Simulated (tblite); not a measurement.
# AlPH3F3 (SMILES [H][Al]([H])([H])<-[P](F)(F)F): GFN1-xTB

Aim: the electrostatic solvation energy at fixed shape (ddCPCM, ε = 46.7) of AlPH3F3 at GFN1-xTB, from 2 runs. The job is set up through a Python script.

The calculation is run with tblite 0.8.0.

4 further runs of the same task are left out: 1 that didn't finish, 3 set aside as unsound or not needed.

### Step 1. The system as given

AlPH3F3: 8 atoms, total charge 0, spin state singlet. As SMILES, `[H][Al]([H])([H])<-[P](F)(F)F`. Geometry: a GFN2-xTB relaxation, a rough one for these elements and not checked as a minimum.

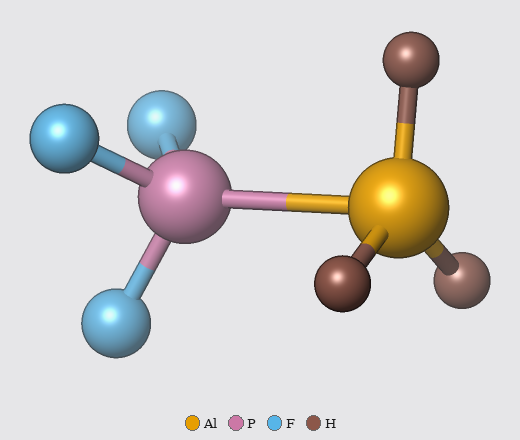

The structure, seen from a chosen angle (aluminium amber, phosphorus pink, fluorine blue, hydrogen brown).

### Step 2. A calculation of the kind “dissociation” at GFN1-xTB

run.py

```python
# GFN1-xTB bond snapping energies
import json
import numpy as np
from tblite.interface import Calculator

symbols = ["Al", "P", "F", "F", "F", "H", "H", "H"]
numbers = np.array([13, 15, 9, 9, 9, 1, 1, 1])
positions = np.array([  # bohr
    [-0.003364, 0.007143, -2.926241],
    [-0.033448, 0.012472, 1.861966],
    [-2.525354, 0.171247, 3.513133],
    [1.436702, 2.092248, 3.427340],
    [1.121382, -2.299778, 3.360878],
    [2.946329, -0.067444, -3.036960],
    [-1.408299, 2.594140, -3.109922],
    [-1.533928, -2.510048, -3.090194],
])

def run(atoms, charge, uhf):
    calculator = Calculator("GFN1-xTB", numbers[atoms], positions[atoms], charge=charge, uhf=uhf)
    calculator.set("verbosity", 0)
    calculator.add("spin-polarization", 1.0)
    return calculator.singlepoint()

wfn = run(list(range(len(numbers))), 0, 0)
a, b = [0, 1, 3, 4, 5, 6, 7], [2]  # atoms on either side of the bond
channels = [[0, 1, 0, 1], [1, 0, -1, 0], [-1, 0, 1, 0]]  # charge and unpaired electrons of a, then of b
print(f"whole molecule: E = {wfn.get('energy'):.8f} Eh")
print("fragment a:", " ".join(symbols[i] for i in a), "  fragment b:", " ".join(symbols[i] for i in b))
de = []
for qa, na, qb, nb in channels:
    ea, eb = run(a, qa, na).get("energy"), run(b, qb, nb).get("energy")
    de.append(float(ea + eb - wfn.get("energy")))
    print(f"a({qa:+d}, {na}) + b({qb:+d}, {nb}): E(a) = {ea:.6f}, E(b) = {eb:.6f} Eh, snapping energy {de[-1] * 27.211386:.3f} eV")
out = {k: np.asarray(wfn.get(k)).tolist() for k in ("energy", "gradient", "charges", "dipole", "orbital-energies", "orbital-occupations")}
out.update(symbols=symbols, positions=(positions * 0.529177210903).tolist(), snap=de)
json.dump(out, open("results.json", "w"))
```

Run with:

```
python run.py
```

What it wrote:

```text
whole molecule: E = -21.12830583 Eh
fragment a: Al P F F H H H   fragment b: F
a(+0, 1) + b(+0, 1): E(a) = -15.873489, E(b) = -5.011907 Eh, snapping energy 6.610 eV
a(+1, 0) + b(-1, 0): E(a) = -15.340779, E(b) = -5.322297 Eh, snapping energy 12.660 eV
a(-1, 0) + b(+1, 0): E(a) = -16.121524, E(b) = -3.948610 Eh, snapping energy 28.794 eV
```

It took 0.39 s on 1 thread of Intel Xeon at 2.50GHz (Skylake/Cascade Lake), shared host; peak memory 0.067 GiB.

### Step 3. A calculation of the kind “dissociation” at GFN1-xTB (ddCPCM ε = 46.7)

start.xyz

```xyz
8
Al(PF3)H3
Al    -0.001780     0.003780    -1.548500
P     -0.017700     0.006600     0.985310
F     -1.336360     0.090620     1.859070
F      0.760270     1.107170     1.813670
F      0.593410    -1.216990     1.778500
H      1.559130    -0.035690    -1.607090
H     -0.745240     1.372760    -1.645700
H     -0.811720    -1.328260    -1.635260
```

run.py

```python
"""GFN1-xTB bond snapping energies"""
import json
import numpy as np
from tblite.interface import Calculator
from tblite.interface import symbols_to_numbers

symbols = list(map(str, np.loadtxt("start.xyz", skiprows=2, usecols=0, dtype=str, ndmin=1)))
numbers = np.array(symbols_to_numbers(symbols))
positions = np.loadtxt("start.xyz", skiprows=2, usecols=(1, 2, 3), ndmin=2) / 0.52917721

def run(atoms, charge, uhf):
    calc = Calculator("GFN1-xTB", numbers[atoms], positions[atoms], charge=charge, uhf=uhf)
    calc.set("verbosity", 0)
    calc.add("spin-polarization", 1.0)
    calc.add("ddX-solvation", 46.7, "cpcm")
    return calc.singlepoint()

sp = run(list(range(len(numbers))), 0, 0)
a, b = [0, 1, 2, 3, 4, 5, 7], [6]  # atoms on either side of the bond
channels = [[0, 1, 0, 1], [1, 0, -1, 0]]  # charge and unpaired electrons of a, then of b
print(f"whole molecule: E = {sp.get('energy'):.8f} Eh")
print("fragment a:", " ".join(symbols[i] for i in a), "  fragment b:", " ".join(symbols[i] for i in b))
de = []
for qa, na, qb, nb in channels:
    ea, eb = run(a, qa, na).get("energy"), run(b, qb, nb).get("energy")
    de.append(float(ea + eb - sp.get("energy")))
    print(f"a({qa:+d}, {na}) + b({qb:+d}, {nb}): E(a) = {ea:.6f}, E(b) = {eb:.6f} Eh, snapping energy {de[-1] * 627.5095:.3f} kcal/mol")
out = {k: np.asarray(sp.get(k)).tolist() for k in ("energy", "gradient", "charges", "dipole", "orbital-energies", "orbital-occupations")}
out.update(symbols=symbols, positions=(positions * 0.529177210903).tolist(), snap=de)
json.dump(out, open("results.json", "w"))
```

Run with:

```
python run.py
```

What it wrote:

```text
whole molecule: E = -21.13128079 Eh
fragment a: Al P F F F H H   fragment b: H
a(+0, 1) + b(+0, 1): E(a) = -20.527433, E(b) = -0.437242 Eh, snapping energy 104.546 kcal/mol
a(+1, 0) + b(-1, 0): E(a) = -20.173682, E(b) = -0.766981 Eh, snapping energy 119.614 kcal/mol
```

It took 1.3 s on 1 thread of Intel Xeon at 2.50GHz (Skylake/Cascade Lake), shared host; peak memory 0.068 GiB.

### Step 4. Outcome

At GFN1-xTB:

| quantity | value |
| --- | --- |
| gas phase: total energy | -21.12831 Eh |
| gas phase: dipole moment | 0.90 D |
| gas phase: HOMO energy | -12.49 eV |
| gas phase: LUMO energy | -8.09 eV |
| gas phase: HOMO–LUMO gap | 4.40 eV |
| gas phase: largest force on an atom | 0.529 eV/Å |
| ddCPCM, ε = 46.7: total energy | -21.13128 Eh |
| ddCPCM, ε = 46.7: dipole moment | 0.93 D |
| ddCPCM, ε = 46.7: HOMO energy | -12.35 eV |
| ddCPCM, ε = 46.7: LUMO energy | -7.91 eV |
| ddCPCM, ε = 46.7: HOMO–LUMO gap | 4.44 eV |
| ddCPCM, ε = 46.7: largest force on an atom | 0.543 eV/Å |
| energy change from gas to solvent at fixed shape | -0.081 eV |

In words: The solvent model (ddCPCM, ε = 46.7) lowers the energy by 0.08 eV (−1.9 kcal/mol) at the same shape. It holds the electrostatic part alone, without cavity or dispersion terms. The largest force (ddCPCM, ε = 46.7) is 0.54 eV/Å: the shape isn't a stationary point for this species at this level. The largest force (gas phase) is 0.53 eV/Å: the shape isn't a stationary point for this species at this level. Mulliken charges (gas phase) run from -0.14 on H7 to +0.45 on P2.
